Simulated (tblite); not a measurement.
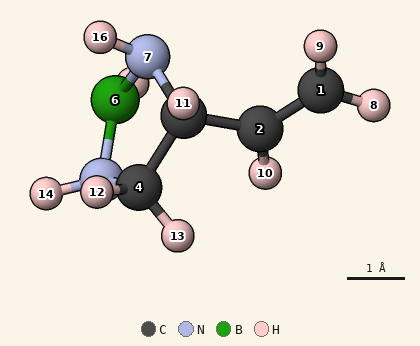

Fig. 1: The structure as given in the input (ball-and-stick view, seen at a tilt; atoms are numbered from 1 in the order of the input). Bond lengths as drawn: B–H 1.20 Å, B–N 1.52 Å, C–C 1.34 to 1.53 Å, C–H 1.07 to 1.12 Å, C–N 1.42 to 1.44 Å and H–N 1.02 to 1.06 Å.

# C4H9BN2: geometry relaxation (part 1 of 3)

- system: C4H9BN2
- method: GFN2-xTB geometry optimisation, gas phase (tblite 0.8.0)

It belongs to a series of runs on one base structure; here: constitutional isomer.

**Input file**
```
{"job": {"kind": "relax", "xc": "GFN2-xTB", "basis": "xTB"}, "charge": 0, "multiplicity": 1}
C      2.470600    -0.592900    -0.039800
C      1.168500    -0.524900    -0.364300
C      0.112000    -0.172700     0.614800
C     -1.196900    -0.739100     0.064600
N     -1.814800     0.271000    -0.726300
B     -0.984100     1.523100    -0.508700
N     -0.039200     1.261100     0.657900
H      3.147100    -0.865100    -0.850600
H      2.872700    -0.392700     0.931800
H      0.840700    -0.752600    -1.371900
H      0.280300    -0.602800     1.631000
H     -1.836600    -0.991900     0.943100
H     -0.976800    -1.620100    -0.565100
H     -2.802100     0.446400    -0.556000
H     -0.658700     2.245200    -1.403700
H     -0.590400     1.516800     1.531900
```

The first line tells a small driver script what to run in tblite; the rest is the geometry in Å.

Launched with:
```bash
OMP_NUM_THREADS=1 python <driver script> task.json out
```

**Log**
```
step      E/eV     max force
  0    -549.33038    2.964
  1    -549.60741    1.976
  2    -549.71446    1.089
  3    -549.79397    0.718
  4    -549.88716    0.815
  5    -549.96577    0.886
  6    -550.07931    1.101
  7    -550.15177    1.113
  8    -550.25298    0.861
  9    -550.31364    0.945
 10    -550.37116    0.786
 11    -550.42873    0.705
 12    -550.48630    0.882
 13    -550.56946    1.562
 14    -550.64053    1.036
 15    -550.70627    0.962
 16    -550.75565    1.445
 17    -550.78490    0.977
 18    -550.81893    0.956
 19    -550.85060    0.382
 20    -550.88438    0.920
 21    -550.90863    0.702
 22    -550.93820    0.398
 23    -550.96072    0.364
 24    -550.98566    0.386
 25    -550.97022    1.292
 26    -551.00550    0.204
 27    -551.01105    0.190
 28    -551.02599    0.260
 29    -551.03056    0.206
 30    -551.03555    0.118
 31    -551.03767    0.113
 32    -551.04148    0.161
 33    -551.04518    0.174
 34    -551.04925    0.149
 35    -551.05302    0.153
 36    -551.05723    0.188
 37    -551.06262    0.211
 38    -551.06930    0.216
 39    -551.07589    0.366
 40    -551.08049    0.151
 41    -551.08419    0.126
 42    -551.08665    0.110
 43    -551.08876    0.100
 44    -551.09052    0.124
 45    -551.09246    0.123
 46    -551.09460    0.125
 47    -551.09707    0.152
 48    -551.09959    0.166
 49    -551.10208    0.117
 50    -551.10463    0.117
 51    -551.10715    0.140
 52    -551.10959    0.132
 53    -551.11185    0.148
 54    -551.11393    0.095
 55    -551.11563    0.094
 56    -551.11719    0.124
 57    -551.11859    0.142
 58    -551.12042    0.113
 59    -551.12264    0.116
 60    -551.12487    0.117
 61    -551.12650    0.086
 62    -551.12806    0.094
 63    -551.12959    0.106
 64    -551.13142    0.100
 65    -551.13286    0.085
 66    -551.13376    0.070
 67    -551.13453    0.065
 68    -551.13552    0.087
 69    -551.13671    0.086
 70    -551.13785    0.098
 71    -551.13870    0.077
 72    -551.13934    0.065
 73    -551.13988    0.074
 74    -551.14064    0.066
 75    -551.14135    0.070
 76    -551.14201    0.065
 77    -551.14261    0.073
 78    -551.14326    0.077
 79    -551.14386    0.051
 80    -551.14441    0.047
 81    -551.14471    0.035
 82    -551.14492    0.038
 83    -551.14511    0.039
 84    -551.14541    0.047
 85    -551.14573    0.039
 86    -551.14596    0.036
 87    -551.14612    0.034
 88    -551.14624    0.031
 89    -551.14637    0.026
 90    -551.14648    0.020
 91    -551.14657    0.024
 92    -551.14666    0.026
 93    -551.14680    0.029
 94    -551.14698    0.029
 95    -551.14716    0.027
 96    -551.14729    0.028
 97    -551.14738    0.028
 98    -551.14750    0.030
 99    -551.14772    0.040
100    -551.14801    0.055
101    -551.14837    0.071
102    -551.14880    0.081
103    -551.14938    0.080
104    -551.15015    0.080
105    -551.15094    0.074
106    -551.15137    0.063
107    -551.15095    0.185
108    -551.15169    0.081
109    -551.15178    0.061
110    -551.15194    0.034
111    -551.15222    0.043
112    -551.15250    0.059
113    -551.15280    0.050
114    -551.15297    0.026
115    -551.15304    0.020
116    -551.15308    0.016
117    -551.15310    0.012
118    -551.15312    0.013
119    -551.15314    0.011
120    -551.15315    0.008
```

**Trajectory as extended XYZ (Å, eV, eV/Å), 30 of the 121 frames kept, from step=0 to step=120**
```
16
Properties=species:S:1:pos:R:3:forces:R:3 step=0 energy=-549.33038
C     2.4706   -0.5929   -0.0398   -1.0990  -0.2080  -1.4170
C     1.1685   -0.5249   -0.3643    2.0920  -0.1740   0.6460
C     0.1120   -0.1727    0.6148   -0.2760  -0.5610   0.5540
C    -1.1969   -0.7391    0.0646   -1.0680  -1.1580   1.0280
N    -1.8148    0.2710   -0.7263    0.6320   2.8950   0.0790
B    -0.9841    1.5231   -0.5087    0.7870  -1.6380  -0.5040
N    -0.0392    1.2611    0.6579   -1.8480   1.1610   0.3990
H     3.1471   -0.8651   -0.8506    0.0890   0.1330   0.5370
H     2.8727   -0.3927    0.9318   -0.0630   0.0200   0.0670
H     0.8407   -0.7526   -1.3719    0.0910   0.1980   0.1410
H     0.2803   -0.6028    1.6310    0.3330   0.2900  -0.5860
H    -1.8366   -0.9919    0.9431    0.0890  -0.4140  -0.5030
H    -0.9768   -1.6201   -0.5651   -0.3830   0.0590   0.4040
H    -2.8021    0.4464   -0.5560    0.2560  -0.4750  -0.4570
H    -0.6587    2.2452   -1.4037   -0.7740   0.0430   0.7760
H    -0.5904    1.5168    1.5319    1.1420  -0.1680  -1.1650
16
Properties=species:S:1:pos:R:3:forces:R:3 step=4 energy=-549.88716
C     2.4745   -0.5993   -0.0664    0.1720  -0.0560  -0.0840
C     1.1912   -0.5298   -0.3408   -0.1830  -0.0490  -0.1490
C     0.0904   -0.1819    0.6223    0.2260  -0.2640   0.2190
C    -1.2408   -0.7427    0.0888   -0.0940  -0.4420   0.4340
N    -1.7887    0.3516   -0.6764   -0.0440  -0.1880  -0.0800
B    -0.9126    1.4624   -0.5482   -0.3320  -0.1000   0.2220
N    -0.0835    1.2612    0.6352    0.7230   0.1010   0.3620
H     3.1840   -0.8628   -0.8350    0.0590   0.0590   0.1080
H     2.8601   -0.3972    0.9128    0.0940   0.0020   0.1680
H     0.8537   -0.7300   -1.3485   -0.0180   0.0790  -0.0680
H     0.3180   -0.5829    1.6140    0.0980   0.0880   0.0560
H    -1.8730   -1.0411    0.9329   -0.2070  -0.0990  -0.0850
H    -1.0265   -1.6187   -0.5379   -0.3180   0.0520   0.0130
H    -2.7857    0.4161   -0.6277   -0.1920  -0.0650  -0.6850
H    -0.7331    2.2677   -1.3415   -0.3190   0.6720  -0.1480
H    -0.5355    1.5363    1.5050    0.3350   0.2120  -0.2820
16
Properties=species:S:1:pos:R:3:forces:R:3 step=8 energy=-550.25298
C     2.4932   -0.6095   -0.0753   -0.2040   0.0030   0.2620
C     1.1976   -0.5629   -0.3379    0.0850  -0.2280  -0.0090
C     0.1046   -0.2287    0.6561   -0.0170   0.1330  -0.1560
C    -1.2901   -0.7775    0.1713    0.1500   0.3280  -0.3900
N    -1.7921    0.3677   -0.5914    0.1170   0.0550   0.0990
B    -0.8944    1.4473   -0.5549   -0.4210   0.3550   0.5290
N     0.0342    1.2354    0.5990   -0.4760  -0.2050  -0.6880
H     3.2504   -0.8448   -0.8078   -0.2010   0.1270  -0.0610
H     2.8633   -0.4105    0.9176   -0.0050  -0.1150   0.0620
H     0.8559   -0.6847   -1.3532   -0.0750  -0.1060  -0.1240
H     0.3982   -0.5574    1.6491   -0.1130  -0.1790   0.1860
H    -1.9928   -1.1251    0.9402    0.1980   0.3730   0.2410
H    -1.1620   -1.6257   -0.5097    0.2010  -0.0710  -0.0070
H    -2.7551    0.3511   -0.9116    0.5420  -0.2100  -0.1930
H    -0.9269    2.4103   -1.2392   -0.1220  -0.2870   0.3400
H    -0.3916    1.6241    1.4363    0.3410   0.0280  -0.0930
16
Properties=species:S:1:pos:R:3:forces:R:3 step=12 energy=-550.48630
C     2.4808   -0.6239   -0.0438    0.0270  -0.0880  -0.1840
C     1.1944   -0.6206   -0.3438   -0.1700   0.1920   0.1500
C     0.1113   -0.2519    0.6513   -0.2540  -0.0180  -0.1020
C    -1.2864   -0.7713    0.1704   -0.0340  -0.1180   0.0840
N    -1.7914    0.3771   -0.5614   -0.6390  -0.2450  -0.5560
B    -1.0013    1.5087   -0.4556    0.0730  -0.2700  -0.4150
N     0.0349    1.2103    0.5068    0.1510   0.1960   0.7610
H     3.2290   -0.8029   -0.7989    0.0070   0.0210  -0.0120
H     2.8649   -0.4431    0.9490   -0.1900  -0.1270  -0.0170
H     0.8456   -0.6922   -1.3762    0.1970  -0.1560   0.3570
H     0.3978   -0.5716    1.6799   -0.2940   0.2280  -0.6270
H    -1.9878   -1.0691    0.9792    0.3680   0.2090  -0.0860
H    -1.1842   -1.6393   -0.4986    0.0910   0.1090   0.1310
H    -2.6386    0.2686   -1.1106    0.3380  -0.1930   0.1650
H    -1.0571    2.4536   -1.1274   -0.2400   0.2290   0.2170
H    -0.2195    1.6767    1.3684    0.5690   0.0320   0.1360
16
Properties=species:S:1:pos:R:3:forces:R:3 step=17 energy=-550.78490
C     2.4593   -0.6629   -0.0185   -0.0470   0.0770   0.0150
C     1.1760   -0.6560   -0.3210    0.1410   0.3450  -0.1660
C     0.0760   -0.2434    0.6049    0.0020   0.2450   0.1120
C    -1.2957   -0.7570    0.1551    0.0530   0.2370  -0.1210
N    -1.8515    0.3459   -0.6307    0.3650  -0.1840  -0.1970
B    -1.1192    1.5281   -0.3888   -0.0300   0.0070   0.0180
N    -0.0270    1.2260    0.4813   -0.4800   0.0730   0.5560
H     3.2001   -0.7403   -0.7905    0.1930  -0.2700   0.0180
H     2.8082   -0.5416    0.9910    0.0580   0.0430   0.0690
H     0.8727   -0.7567   -1.3468   -0.0660  -0.0380  -0.2800
H     0.3154   -0.5509    1.6155    0.0270  -0.0200   0.3860
H    -1.9066   -0.9353    1.0500   -0.2160  -0.1760  -0.1850
H    -1.2003   -1.6608   -0.4454   -0.0880  -0.1570   0.1130
H    -2.4090    0.0641   -1.4311    0.0770   0.3280   0.4380
H    -1.3652    2.5803   -0.8398    0.0140  -0.1110   0.1140
H     0.2591    1.7694    1.3036   -0.0010  -0.4000  -0.8910
16
Properties=species:S:1:pos:R:3:forces:R:3 step=21 energy=-550.90863
C     2.4642   -0.6527   -0.0219    0.0430   0.0430  -0.0580
C     1.1855   -0.5972   -0.3434   -0.1400  -0.0920   0.1040
C     0.0758   -0.2218    0.6217   -0.0470  -0.3160  -0.0940
C    -1.2832   -0.7563    0.1470   -0.0830  -0.2180   0.0180
N    -1.8032    0.3275   -0.6667    0.1790   0.0180   0.0150
B    -1.1255    1.5275   -0.3992   -0.1790   0.1190   0.1730
N    -0.1124    1.2192    0.5263    0.3130   0.2390   0.5810
H     3.2214   -0.7839   -0.7812   -0.0020  -0.1540   0.1650
H     2.8061   -0.5421    0.9978   -0.0160   0.0840  -0.1330
H     0.8702   -0.7674   -1.3727    0.0570   0.2400   0.2590
H     0.3024   -0.5454    1.6478    0.0820   0.0660  -0.1790
H    -1.9292   -0.9515    1.0255   -0.0340   0.0690  -0.2440
H    -1.2048   -1.6834   -0.4264    0.1120  -0.0430   0.0440
H    -2.4234    0.0821   -1.4101   -0.2500   0.0160  -0.0740
H    -1.3835    2.5877   -0.8099   -0.0100  -0.0490  -0.0060
H     0.3320    1.7667    1.2538   -0.0250  -0.0220  -0.5700
16
Properties=species:S:1:pos:R:3:forces:R:3 step=25 energy=-550.97022
C     2.4616   -0.6376   -0.0238   -0.0060  -0.1820   0.1640
C     1.1817   -0.5605   -0.3342    0.0300  -0.0820   0.0570
C     0.0628   -0.2262    0.6278   -0.0330   0.2450   0.0970
C    -1.2740   -0.7815    0.1155    0.0270   0.0950  -0.0600
N    -1.7253    0.2980   -0.7485   -0.1260   0.1350   0.0530
B    -1.1845    1.5379   -0.3256   -0.0190  -0.3530  -0.2870
N    -0.2043    1.2151    0.6278    1.0590   0.5700   0.4710
H     3.2390   -0.8740   -0.7317   -0.1240   0.0640  -0.1050
H     2.7965   -0.5282    0.9900    0.0630   0.1230   0.2200
H     0.8739   -0.7209   -1.3558   -0.0980   0.1380  -0.0810
H     0.3004   -0.5373    1.6487    0.0760  -0.2300  -0.0020
H    -1.9714   -0.9328    0.9554   -0.0070   0.0450  -0.0090
H    -1.1742   -1.7442   -0.3964    0.1080   0.1310  -0.1190
H    -2.4492    0.0934   -1.4166   -0.0320   0.0670   0.1670
H    -1.4578    2.6006   -0.7260   -0.0370  -0.1070   0.0740
H     0.5172    1.8071    1.0819   -0.8800  -0.6600  -0.6410
16
Properties=species:S:1:pos:R:3:forces:R:3 step=29 energy=-551.03056
C     2.4606   -0.6561   -0.0029   -0.0050   0.0100   0.0000
C     1.1823   -0.5720   -0.3223    0.0120   0.1280   0.0120
C     0.0658   -0.2184    0.6377    0.0060  -0.1990  -0.0520
C    -1.2687   -0.7768    0.1090   -0.0070  -0.0550   0.0620
N    -1.7341    0.2973   -0.7451    0.0020   0.0550   0.0130
B    -1.1710    1.5181   -0.3393    0.0580   0.0480  -0.1130
N    -0.1885    1.2129    0.6204    0.1070   0.0620  -0.0250
H     3.2208   -0.8775   -0.7378   -0.0670   0.0400   0.0770
H     2.8071   -0.5024    1.0081   -0.0230  -0.0730  -0.0220
H     0.8629   -0.6862   -1.3516    0.0520   0.0020   0.0740
H     0.3149   -0.5699    1.6453   -0.0630  -0.0190   0.0200
H    -1.9764   -0.9303    0.9403    0.0490  -0.0860  -0.0050
H    -1.1441   -1.7296   -0.4185    0.0270   0.1090  -0.0140
H    -2.4933    0.1154   -1.3742   -0.0940  -0.0390   0.0600
H    -1.4391    2.5764   -0.7385   -0.0650   0.0520   0.0090
H     0.4932    1.8083    1.0578    0.0120  -0.0350  -0.0970
16
Properties=species:S:1:pos:R:3:forces:R:3 step=33 energy=-551.04518
C     2.4568   -0.6567    0.0120    0.0300   0.0370   0.0230
C     1.1839   -0.5559   -0.3125   -0.0400  -0.1260   0.0040
C     0.0647   -0.2282    0.6386   -0.0470   0.1620   0.0410
C    -1.2677   -0.7769    0.1058    0.0130   0.0080  -0.0370
N    -1.7369    0.2991   -0.7477   -0.0350   0.0070   0.0530
B    -1.1560    1.5204   -0.3601   -0.0600  -0.0910   0.0910
N    -0.1767    1.2113    0.6060    0.0010   0.0510  -0.0440
H     3.2069   -0.8754   -0.7249    0.1190   0.0250  -0.0550
H     2.8055   -0.5133    1.0194    0.0030  -0.0700   0.1060
H     0.8707   -0.6663   -1.3396    0.0140   0.0130  -0.0780
H     0.3024   -0.5875    1.6483   -0.0540   0.0830  -0.0250
H    -1.9729   -0.9504    0.9342    0.0280  -0.0540  -0.0320
H    -1.1239   -1.7145   -0.4360   -0.0340  -0.0460  -0.0480
H    -2.5293    0.1142   -1.3381    0.0070   0.0280   0.0910
H    -1.4578    2.5813   -0.7294    0.0250   0.0260  -0.0380
H     0.5227    1.8077    1.0125    0.0280  -0.0530  -0.0530
16
Properties=species:S:1:pos:R:3:forces:R:3 step=37 energy=-551.06262
C     2.4595   -0.6470    0.0339    0.0380  -0.1800   0.0020
C     1.1854   -0.5635   -0.2997    0.1240   0.0570  -0.0340
C     0.0573   -0.2172    0.6369    0.0930  -0.1530  -0.1120
C    -1.2611   -0.7810    0.0911   -0.0230  -0.0280   0.0160
N    -1.7495    0.3022   -0.7351   -0.1750  -0.0140   0.0290
B    -1.1700    1.5252   -0.3553   -0.0350   0.0790  -0.0500
N    -0.1603    1.2203    0.5761   -0.0760  -0.0450   0.0400
H     3.2142   -0.8608   -0.7073    0.0220   0.0770   0.0890
H     2.7998   -0.5569    1.0550   -0.0430   0.0000  -0.0580
H     0.8898   -0.6393   -1.3396    0.0240   0.0030   0.0700
H     0.2632   -0.5778    1.6519    0.0630   0.1370   0.0210
H    -1.9568   -0.9940    0.9172   -0.0330  -0.0380  -0.0230
H    -1.1025   -1.7073   -0.4737   -0.0210   0.0560  -0.0040
H    -2.5825    0.1196   -1.2643   -0.0580   0.0650  -0.0240
H    -1.4719    2.5899   -0.7309    0.0330  -0.1040   0.0200
H     0.5779    1.7966    0.9325    0.0690   0.0880   0.0160
16
Properties=species:S:1:pos:R:3:forces:R:3 step=41 energy=-551.08419
C     2.4765   -0.6734    0.0636   -0.0500  -0.0140   0.0090
C     1.2090   -0.5717   -0.2887   -0.0400   0.0790   0.0030
C     0.0613   -0.2228    0.6214   -0.0460   0.0610   0.0380
C    -1.2653   -0.7897    0.0803   -0.0310   0.0070  -0.0380
N    -1.8098    0.3124   -0.6863    0.0280   0.0420   0.0540
B    -1.1771    1.5252   -0.3676   -0.0300  -0.0520   0.0770
N    -0.1362    1.2208    0.5296   -0.0470  -0.0650  -0.0580
H     3.2498   -0.8207   -0.6723    0.0320  -0.0380   0.0770
H     2.7875   -0.6132    1.0938    0.0220  -0.0290   0.0040
H     0.9225   -0.5962   -1.3308    0.0590  -0.0450  -0.0560
H     0.2418   -0.5284    1.6584    0.1210  -0.0330  -0.0160
H    -1.9512   -1.0810    0.8889    0.0580   0.0540   0.0970
H    -1.0947   -1.6810   -0.5322    0.0310  -0.0050  -0.0950
H    -2.6756    0.1515   -1.1652   -0.0670  -0.0120  -0.0480
H    -1.4731    2.5828   -0.7468   -0.0210   0.0520  -0.0320
H     0.6271    1.7944    0.8425   -0.0170  -0.0020  -0.0150
16
Properties=species:S:1:pos:R:3:forces:R:3 step=46 energy=-551.09460
C     2.4756   -0.6874    0.0842    0.0260   0.0240   0.0130
C     1.2148   -0.5673   -0.2896    0.0930  -0.0220  -0.0350
C     0.0588   -0.2178    0.6102    0.0900  -0.0260  -0.0830
C    -1.2686   -0.7923    0.0730    0.0160   0.0500   0.0090
N    -1.8507    0.3196   -0.6519   -0.0840   0.0100  -0.0380
B    -1.2028    1.5280   -0.3574   -0.0010   0.0820  -0.0570
N    -0.1328    1.2215    0.5000    0.0300   0.0270   0.0770
H     3.2707   -0.8117   -0.6343   -0.0440  -0.0850   0.0380
H     2.7814   -0.6533    1.1182   -0.0650   0.0110   0.0060
H     0.9555   -0.5915   -1.3403    0.0190   0.0180   0.0060
H     0.2605   -0.5131    1.6486   -0.0060  -0.0240  -0.0540
H    -1.9219   -1.1040    0.9000    0.0070  -0.0590  -0.0020
H    -1.0897   -1.6582   -0.5782   -0.0420   0.0360   0.0560
H    -2.7188    0.1595   -1.1352    0.0880  -0.0220   0.0660
H    -1.4832    2.5876   -0.7538   -0.0460  -0.0260   0.0330
H     0.6435    1.7893    0.7950   -0.0810   0.0080  -0.0340
16
Properties=species:S:1:pos:R:3:forces:R:3 step=50 energy=-551.10463
C     2.4827   -0.6933    0.1074   -0.0260  -0.1120  -0.0080
C     1.2349   -0.5618   -0.3022   -0.0220   0.0570  -0.0200
C     0.0705   -0.2092    0.5834   -0.0390   0.0400   0.0330
C    -1.2660   -0.7838    0.0693    0.0010  -0.0270  -0.0340
N    -1.8848    0.3296   -0.6240    0.0410   0.0050   0.0370
B    -1.2242    1.5368   -0.3573    0.0260  -0.0280   0.1010
N    -0.1421    1.2297    0.4929    0.0360  -0.0070  -0.1110
H     3.2890   -0.8486   -0.5875    0.0560  -0.0450  -0.0230
H     2.7563   -0.6817    1.1497   -0.0500   0.0610   0.0300
H     0.9965   -0.5804   -1.3562    0.0300   0.0170  -0.0560
H     0.2873   -0.5133    1.6154   -0.0550   0.0080   0.0290
H    -1.8897   -1.1347    0.9052    0.0110   0.0390  -0.0250
H    -1.0978   -1.6297   -0.6047    0.0100  -0.0720  -0.0230
H    -2.7525    0.1578   -1.1006    0.0390  -0.0190   0.0430
H    -1.5158    2.5945   -0.7446   -0.0410   0.0150   0.0140
H     0.6480    1.7973    0.7423   -0.0170   0.0700   0.0150
16
Properties=species:S:1:pos:R:3:forces:R:3 step=54 energy=-551.11393
C     2.4847   -0.7270    0.1338   -0.0170   0.0150  -0.0250
C     1.2545   -0.5512   -0.3150    0.0220  -0.0460   0.0130
C     0.0791   -0.1976    0.5583    0.0590   0.0230  -0.0320
C    -1.2585   -0.7834    0.0542    0.0690  -0.0030   0.0240
N    -1.9121    0.3384   -0.5855    0.0240  -0.0470  -0.0090
B    -1.2536    1.5484   -0.3305   -0.0300  -0.0150  -0.0890
N    -0.1306    1.2414    0.4592   -0.0240  -0.0070  -0.0450
H     3.3153   -0.8917   -0.5351   -0.0370  -0.0300   0.0690
H     2.7154   -0.7042    1.1894   -0.0250  -0.0240  -0.0840
H     1.0474   -0.5525   -1.3776    0.0040   0.0000   0.0290
H     0.2888   -0.5053    1.5920   -0.0180   0.0700   0.0130
H    -1.8554   -1.1644    0.8950   -0.0010   0.0080   0.0120
H    -1.0967   -1.6159   -0.6422    0.0270   0.0300  -0.0190
H    -2.7851    0.1538   -1.0427   -0.0660   0.0230  -0.0170
H    -1.5663    2.6010   -0.7224   -0.0190  -0.0180   0.0830
H     0.6656    1.8192    0.6577    0.0330   0.0210   0.0770
```

Timing: the GFN2-xTB geometry optimisation behind this (16 atoms in its input) took 1.1 s of wall time on one thread of Arm Neoverse N1, with a peak memory of 0.18 GiB. The host was shared, so the time is rough.
